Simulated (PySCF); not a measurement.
# Geometry relaxation, with input and output: RbI (charge +1)

RbI, charge +1, multiplicity 2, computed with HF/3-21G, UHF (PySCF 2.14.0).

The atoms were displaced at random from an optimised geometry. The geometry is that of the parent species in another charge or spin state. Figures and captions count atoms from 1; the log counts them from 0 in places.

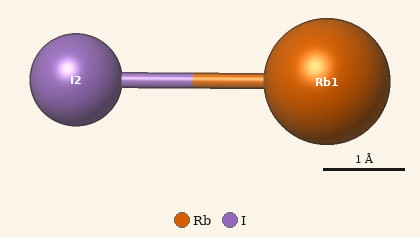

Fig. 1: The starting structure (ball-and-stick view, seen at a tilt; atoms are numbered from 1 in the order of the input). Sticks mark near contacts.

Input file (job.py)
```python
from pyscf import gto, scf, symm
from pyscf.hessian import thermo
from pyscf.geomopt.geometric_solver import kernel as optimise

mol = gto.M(
    atom='input.xyz',
    verbose=3,
    spin=1,
    basis='3-21g',
    charge=1,
    max_memory=1860,
)

mf = scf.UHF(mol)
mf.conv_tol = 1e-10
mf = mf.newton()
converged, mol_eq = optimise(mf, maxsteps=80)
print('converged:', converged)
print(mol_eq.tostring())

mf.reset(mol_eq)
mol = mol_eq
mf.kernel()
e_tot = mf.e_tot
print('Final energy', e_tot)
hess = mf.Hessian().kernel()
modes = thermo.harmonic_analysis(mol, hess)
thermo.dump_normal_mode(mol, modes)
symm.geom.TOLERANCE = 1e-3  # for the symmetry number
th = thermo.thermo(mf, modes['freq_au'], 298.15, 101325)
thermo.dump_thermo(mol, th)
```

File input.xyz
```
2
IRb
Rb    -0.018252    -0.021481     0.040983
I     -0.010791    -0.012668     3.168242
```

Hardware: 1 thread of Arm Neoverse V1, 24 GiB of memory available, shared host.

Launched with:
```bash
OMP_NUM_THREADS=1 python job.py
```

Log
```
#|     Arguments passed to driver run_optimizer():      |#
customengine              <pyscf.geomopt.geometric_solver.PySCFEngine object>
maxiter                   80
----------------------------------------------------------
Custom engine selected.
Bonds will be generated from interatomic distances less than 1.20 times sum of covalent radii
6 internal coordinates being used (instead of 6 Cartesians)
Internal coordinate system (atoms numbered from 1):
Distance 1-2
Translation-X 1-2
Translation-Y 1-2
Translation-Z 1-2
Rotation-A 1-2
Rotation-B 1-2
Rotation-C 1-2
<class 'geometric.internal.Distance'> : 1
<class 'geometric.internal.TranslationX'> : 1
<class 'geometric.internal.TranslationY'> : 1
<class 'geometric.internal.TranslationZ'> : 1
<class 'geometric.internal.RotationA'> : 1
<class 'geometric.internal.RotationB'> : 1
<class 'geometric.internal.RotationC'> : 1
> ===== Optimization Info: ====
> Job type: Energy minimization
> Maximum number of optimization cycles: 80
> Initial / maximum trust radius (Angstrom): 0.100 / 0.300
> Convergence Criteria:
> Will converge when all 5 criteria are reached:
>  |Delta-E| < 1.00e-06
>  RMS-Grad  < 3.00e-04
>  Max-Grad  < 4.50e-04
>  RMS-Disp  < 1.20e-03
>  Max-Disp  < 1.80e-03
> === End Optimization Info ===

Geometry optimization cycle 1
Cartesian coordinates (Angstrom)
 Atom        New coordinates             dX        dY        dZ
  Rb  -0.018252  -0.021481   0.040983    0.000000  0.000000  0.000000
   I  -0.010791  -0.012668   3.168242    0.000000  0.000000 -0.000000

WARN: Mole.unit (angstrom) is changed to Bohr

WARN: HOMO -0.398131561098952 >= LUMO -0.398131561098952

converged SCF energy = -9811.85368667263  <S^2> = 0.75028223  2S+1 = 2.0002822
--------------- SecondOrderUHF_Scanner gradients ---------------
         x                y                z
0 Rb     0.0001059160     0.0001251089     0.0443944259
1 I    -0.0001059160    -0.0001251089    -0.0443944259
----------------------------------------------
cycle 1: E = -9811.85368667  dE = -9811.85  norm(grad) = 0.0627836
Step    0 : Gradient = 4.439e-02/4.439e-02 (rms/max) Energy = -9811.8536866726
Hessian Eigenvalues: 3.05828e-02 5.00000e-02 5.00000e-02 ... 5.00000e-02 5.00000e-02 5.00000e-02

Geometry optimization cycle 2
Cartesian coordinates (Angstrom)
 Atom        New coordinates             dX        dY        dZ
  Rb  -0.018491  -0.021763  -0.059016   -0.000239 -0.000282 -0.099999
   I  -0.010552  -0.012386   3.268241    0.000239  0.000282  0.099999
converged SCF energy = -9811.86632094265  <S^2> = 0.75032525  2S+1 = 2.0003252
--------------- SecondOrderUHF_Scanner gradients ---------------
         x                y                z
0 Rb     0.0000580163     0.0000685293     0.0243173677
1 I    -0.0000580163    -0.0000685293    -0.0243173677
----------------------------------------------
cycle 2: E = -9811.86632094  dE = -0.0126343  norm(grad) = 0.0343902
Step    1 : Displace = 1.000e-01/1.000e-01 (rms/max) Trust = 1.000e-01 (=) Grad = 2.432e-02/2.432e-02 (rms/max) E (change) = -9811.8663209427 (-1.263e-02) Quality = 0.866
Hessian Eigenvalues: 5.00000e-02 5.00000e-02 5.00000e-02 ... 5.00000e-02 5.00000e-02 5.31220e-02

Geometry optimization cycle 3
Cartesian coordinates (Angstrom)
 Atom        New coordinates             dX        dY        dZ
  Rb  -0.018780  -0.022104  -0.180136   -0.000289 -0.000341 -0.121119
   I  -0.010263  -0.012045   3.389361    0.000289  0.000341  0.121119
converged SCF energy = -9811.87408687159  <S^2> = 0.75038187  2S+1 = 2.0003818
--------------- SecondOrderUHF_Scanner gradients ---------------
         x                y                z
0 Rb     0.0000264361     0.0000312266     0.0110806416
1 I    -0.0000264361    -0.0000312266    -0.0110806416
----------------------------------------------
cycle 3: E = -9811.87408687  dE = -0.00776593  norm(grad) = 0.0156705
Step    2 : Displace = 1.211e-01/1.211e-01 (rms/max) Trust = 1.414e-01 (+) Grad = 1.108e-02/1.108e-02 (rms/max) E (change) = -9811.8740868716 (-7.766e-03) Quality = 1.395
Hessian Eigenvalues: 2.89160e-02 5.00000e-02 5.00000e-02 ... 5.00000e-02 5.00000e-02 5.00000e-02

Geometry optimization cycle 4
Cartesian coordinates (Angstrom)
 Atom        New coordinates             dX        dY        dZ
  Rb  -0.019021  -0.022390  -0.281526   -0.000242 -0.000286 -0.101391
   I  -0.010022  -0.011759   3.490751    0.000242  0.000286  0.101391
converged SCF energy = -9811.87708691534  <S^2> = 0.75042375  2S+1 = 2.0004237
--------------- SecondOrderUHF_Scanner gradients ---------------
         x                y                z
0 Rb     0.0000122485     0.0000144681     0.0051339385
1 I    -0.0000122485    -0.0000144681    -0.0051339385
----------------------------------------------
cycle 4: E = -9811.87708692  dE = -0.00300004  norm(grad) = 0.00726053
Step    3 : Displace = 1.014e-01/1.014e-01 (rms/max) Trust = 2.000e-01 (+) Grad = 5.134e-03/5.134e-03 (rms/max) E (change) = -9811.8770869153 (-3.000e-03) Quality = 1.413
Hessian Eigenvalues: 1.55185e-02 5.00000e-02 5.00000e-02 ... 5.00000e-02 5.00000e-02 5.00000e-02

Geometry optimization cycle 5
Cartesian coordinates (Angstrom)
 Atom        New coordinates             dX        dY        dZ
  Rb  -0.019230  -0.022637  -0.369059   -0.000209 -0.000247 -0.087533
   I  -0.009813  -0.011512   3.578284    0.000209  0.000247  0.087533
converged SCF energy = -9811.87824736312  <S^2> = 0.75045055  2S+1 = 2.0004505
--------------- SecondOrderUHF_Scanner gradients ---------------
         x                y                z
0 Rb     0.0000050876     0.0000060095     0.0021324581
1 I    -0.0000050876    -0.0000060095    -0.0021324581
----------------------------------------------
cycle 5: E = -9811.87824736  dE = -0.00116045  norm(grad) = 0.00301577
Step    4 : Displace = 8.753e-02/8.753e-02 (rms/max) Trust = 2.828e-01 (+) Grad = 2.132e-03/2.132e-03 (rms/max) E (change) = -9811.8782473631 (-1.160e-03) Quality = 1.366
Hessian Eigenvalues: 9.07266e-03 5.00000e-02 5.00000e-02 ... 5.00000e-02 5.00000e-02 5.00000e-02

Geometry optimization cycle 6
Cartesian coordinates (Angstrom)
 Atom        New coordinates             dX        dY        dZ
  Rb  -0.019379  -0.022812  -0.431249   -0.000148 -0.000175 -0.062190
   I  -0.009664  -0.011337   3.640474    0.000148  0.000175  0.062190
converged SCF energy = -9811.87857805789  <S^2> = 0.75046275  2S+1 = 2.0004627
--------------- SecondOrderUHF_Scanner gradients ---------------
         x                y                z
0 Rb     0.0000018297     0.0000021612     0.0007669067
1 I    -0.0000018297    -0.0000021612    -0.0007669067
----------------------------------------------
cycle 6: E = -9811.87857806  dE = -0.000330695  norm(grad) = 0.00108458
Step    5 : Displace = 6.219e-02/6.219e-02 (rms/max) Trust = 3.000e-01 (+) Grad = 7.669e-04/7.669e-04 (rms/max) E (change) = -9811.8785780579 (-3.307e-04) Quality = 1.320
Hessian Eigenvalues: 5.80981e-03 5.00000e-02 5.00000e-02 ... 5.00000e-02 5.00000e-02 5.00000e-02

Geometry optimization cycle 7
Cartesian coordinates (Angstrom)
 Atom        New coordinates             dX        dY        dZ
  Rb  -0.019462  -0.022910  -0.466175   -0.000083 -0.000098 -0.034926
   I  -0.009581  -0.011239   3.675400    0.000083  0.000098  0.034926
converged SCF energy = -9811.87864056782  <S^2> = 0.75046692  2S+1 = 2.0004669
--------------- SecondOrderUHF_Scanner gradients ---------------
         x                y                z
0 Rb     0.0000004797     0.0000005666     0.0002010589
1 I    -0.0000004797    -0.0000005666    -0.0002010589
----------------------------------------------
cycle 7: E = -9811.87864057  dE = -6.25099e-05  norm(grad) = 0.000284342
Step    6 : Displace = 3.493e-02/3.493e-02 (rms/max) Trust = 3.000e-01 (=) Grad = 2.011e-04/2.011e-04 (rms/max) E (change) = -9811.8786405678 (-6.251e-05) Quality = 1.235
Hessian Eigenvalues: 4.28666e-03 5.00000e-02 5.00000e-02 ... 5.00000e-02 5.00000e-02 5.00000e-02

Geometry optimization cycle 8
Cartesian coordinates (Angstrom)
 Atom        New coordinates             dX        dY        dZ
  Rb  -0.019492  -0.022945  -0.478585   -0.000030 -0.000035 -0.012410
   I  -0.009551  -0.011204   3.687810    0.000030  0.000035  0.012410
converged SCF energy = -9811.87864589984  <S^2> = 0.75046798  2S+1 = 2.0004679
--------------- SecondOrderUHF_Scanner gradients ---------------
         x                y                z
0 Rb     0.0000000683     0.0000000807     0.0000286314
1 I    -0.0000000683    -0.0000000807    -0.0000286314
----------------------------------------------
cycle 8: E = -9811.8786459  dE = -5.33203e-06  norm(grad) = 4.04912e-05
Step    7 : Displace = 1.241e-02/1.241e-02 (rms/max) Trust = 3.000e-01 (=) Grad = 2.863e-05/2.863e-05 (rms/max) E (change) = -9811.8786458998 (-5.332e-06) Quality = 1.131
Hessian Eigenvalues: 3.67623e-03 5.00000e-02 5.00000e-02 ... 5.00000e-02 5.00000e-02 5.00000e-02

Geometry optimization cycle 9
Cartesian coordinates (Angstrom)
 Atom        New coordinates             dX        dY        dZ
  Rb  -0.019496  -0.022951  -0.480646   -0.000005 -0.000006 -0.002061
   I  -0.009547  -0.011198   3.689871    0.000005  0.000006  0.002061
converged SCF energy = -9811.87864601626  <S^2> = 0.75046815  2S+1 = 2.0004681
--------------- SecondOrderUHF_Scanner gradients ---------------
         x                y                z
0 Rb     0.0000000032     0.0000000037     0.0000013271
1 I    -0.0000000032    -0.0000000037    -0.0000013271
----------------------------------------------
cycle 9: E = -9811.87864602  dE = -1.16415e-07  norm(grad) = 1.87685e-06
Step    8 : Displace = 2.061e-03/2.061e-03 (rms/max) Trust = 3.000e-01 (=) Grad = 1.327e-06/1.327e-06 (rms/max) E (change) = -9811.8786460163 (-1.164e-07) Quality = 1.044
Hessian Eigenvalues: 3.50583e-03 5.00000e-02 5.00000e-02 ... 5.00000e-02 5.00000e-02 5.00000e-02

Geometry optimization cycle 10
Cartesian coordinates (Angstrom)
 Atom        New coordinates             dX        dY        dZ
  Rb  -0.019497  -0.022951  -0.480746   -0.000000 -0.000000 -0.000100
   I  -0.009546  -0.011198   3.689971    0.000000  0.000000  0.000100
converged SCF energy = -9811.8786460165  <S^2> = 0.75046817  2S+1 = 2.0004681
--------------- SecondOrderUHF_Scanner gradients ---------------
         x                y                z
0 Rb     0.0000000000     0.0000000000     0.0000000067
1 I    -0.0000000000    -0.0000000000    -0.0000000067
----------------------------------------------
cycle 10: E = -9811.87864602  dE = -2.45564e-10  norm(grad) = 9.49173e-09
```

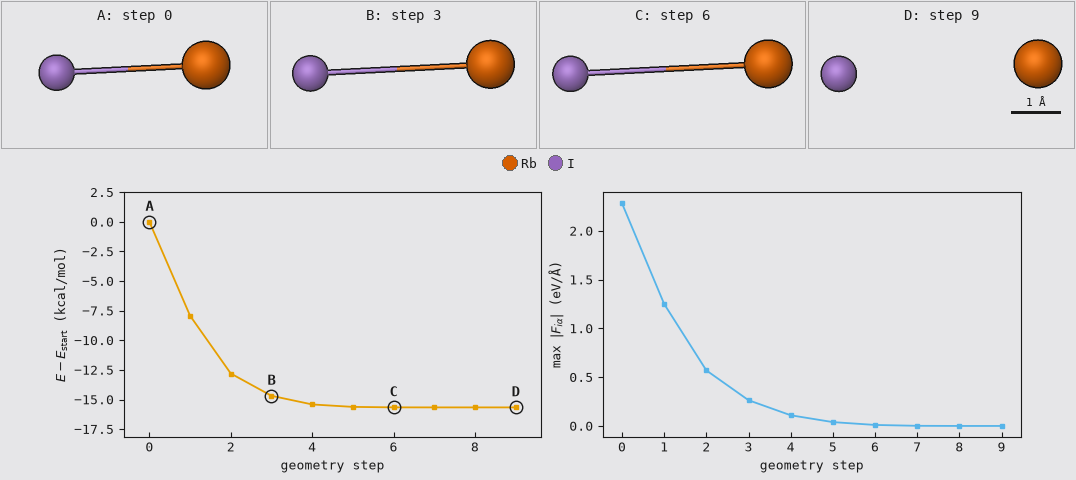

Fig. 2: Frames of the relaxation (ball-and-stick view, seen at a tilt) above the curves, on which the letters mark them (steps are counted from 0).

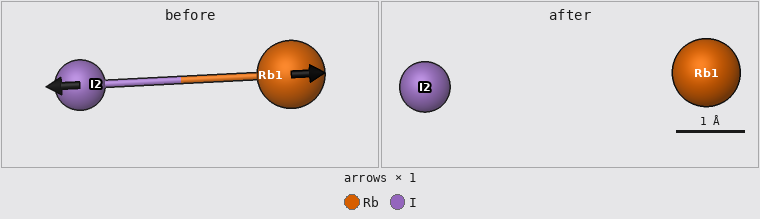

Fig. 3: Before (left) and after (right) the relaxation, at one scale (ball-and-stick view, seen at a tilt). The black arrows give the displacements, at true length. After 9 geometry steps the energy has fallen by 15.7 kcal/mol. The largest force component goes from 2.3 to under 0.0001 eV/Å. The largest moves after the best rigid fit, 0.52 Å, are those of Rb1 and I2. By element the largest moves are I 0.52 Å, Rb 0.52 Å. Distances before and after: Rb1–I2 3.127 → 4.171 Å. (Atoms are counted from 1 in the order of the input.)

```
Step    9 : Displace = 1.002e-04/1.002e-04 (rms/max) Trust = 3.000e-01 (=) Grad = 6.712e-09/6.712e-09 (rms/max) E (change) = -9811.8786460165 (-2.456e-10) Quality = 0.978
Hessian Eigenvalues: 3.50583e-03 5.00000e-02 5.00000e-02 ... 5.00000e-02 5.00000e-02 5.00000e-02
Converged! =D

converged: True
Rb         -0.01949674       -0.02295130       -0.48074609
I          -0.00954626       -0.01119770        3.68997109

WARN: HOMO -0.38235751928452 >= LUMO -0.38235751928452

converged SCF energy = -9811.87864601651  <S^2> = 0.75046821  2S+1 = 2.0004682
Final energy -9811.878646016508
Mode                                 0
Irrep
Freq [cm^-1]                       42.4292
Reduced mass [au]                  98.3978
Force const [Dyne/A]                0.1044
Char temp [K]                      61.0462
Normal mode                   x     y     z
       0  Rb                 0.00  0.00  0.08
       1   I                -0.00 -0.00 -0.06
temperature 298.1500 [K]
pressure 101325.00 [Pa]
Rotational constants [GHz] inf 0.56886 0.56886
Symmetry number 1
Zero-point energy (ZPE) 0.00010 [Eh]   253.783 [J/mol]
                           tot       elec      trans        rot        vib
Entropy [J/mol/K]       288.478      5.763    175.573     85.626     21.515
Cv [J/mol/K]             29.072      0.000     12.472      8.314      8.285
Cp [J/mol/K]             37.386      0.000     20.786      8.314      8.285
Internal energy [J/mol]                      3718.434   2478.956   2487.611
Internal energy [Eh]   -9811.87534  -9811.87865
Enthalpy [J/mol]                             6197.391   2478.956   2487.611
Enthalpy [Eh]          -9811.87439
Gibbs free energy [J/mol]                  -46149.814 -23050.383  -3927.210
Gibbs free energy [Eh] -9811.90715
```

Trajectory as extended XYZ (Å, eV, eV/Å), 10 frames, from step=0 to step=9
```
2
Properties=species:S:1:pos:R:3:forces:R:3 step=0 energy=-266994.14046
Rb   -0.0183   -0.0215    0.0410   -0.0054  -0.0064  -2.2829
I    -0.0108   -0.0127    3.1682    0.0054   0.0064   2.2829
2
Properties=species:S:1:pos:R:3:forces:R:3 step=1 energy=-266994.48425
Rb   -0.0185   -0.0218   -0.0590   -0.0030  -0.0035  -1.2504
I    -0.0106   -0.0124    3.2682    0.0030   0.0035   1.2504
2
Properties=species:S:1:pos:R:3:forces:R:3 step=2 energy=-266994.69557
Rb   -0.0188   -0.0221   -0.1801   -0.0014  -0.0016  -0.5698
I    -0.0103   -0.0120    3.3894    0.0014   0.0016   0.5698
2
Properties=species:S:1:pos:R:3:forces:R:3 step=3 energy=-266994.77721
Rb   -0.0190   -0.0224   -0.2815   -0.0006  -0.0007  -0.2640
I    -0.0100   -0.0118    3.4908    0.0006   0.0007   0.2640
2
Properties=species:S:1:pos:R:3:forces:R:3 step=4 energy=-266994.80879
Rb   -0.0192   -0.0226   -0.3691   -0.0003  -0.0003  -0.1097
I    -0.0098   -0.0115    3.5783    0.0003   0.0003   0.1097
2
Properties=species:S:1:pos:R:3:forces:R:3 step=5 energy=-266994.81779
Rb   -0.0194   -0.0228   -0.4312   -0.0001  -0.0001  -0.0394
I    -0.0097   -0.0113    3.6405    0.0001   0.0001   0.0394
2
Properties=species:S:1:pos:R:3:forces:R:3 step=6 energy=-266994.81949
Rb   -0.0195   -0.0229   -0.4662    0.0000   0.0000  -0.0103
I    -0.0096   -0.0112    3.6754    0.0000   0.0000   0.0103
2
Properties=species:S:1:pos:R:3:forces:R:3 step=7 energy=-266994.81963
Rb   -0.0195   -0.0229   -0.4786    0.0000   0.0000  -0.0015
I    -0.0096   -0.0112    3.6878    0.0000   0.0000   0.0015
2
Properties=species:S:1:pos:R:3:forces:R:3 step=8 energy=-266994.81964
Rb   -0.0195   -0.0230   -0.4806    0.0000   0.0000  -0.0001
I    -0.0095   -0.0112    3.6899    0.0000   0.0000   0.0001
2
Properties=species:S:1:pos:R:3:forces:R:3 step=9 energy=-266994.81964
Rb   -0.0195   -0.0230   -0.4807    0.0000   0.0000   0.0000
I    -0.0095   -0.0112    3.6900    0.0000   0.0000   0.0000
```

Summary

| quantity | value |
| --- | --- |
| outcome | converged |
| total energy | −9811.878646 hartree |
| basis functions | 57 |
| ⟨S²⟩ | 0.750 |
| zero-point energy | 0.000097 hartree |
| wavenumbers, lowest and highest | 42 cm⁻¹ |
| wall time | 41 s |
| peak memory | 0.15 GiB |

The record of the run, not the program, notes: dipole of an ion depends on the origin; no relativistic term for heavy atoms.
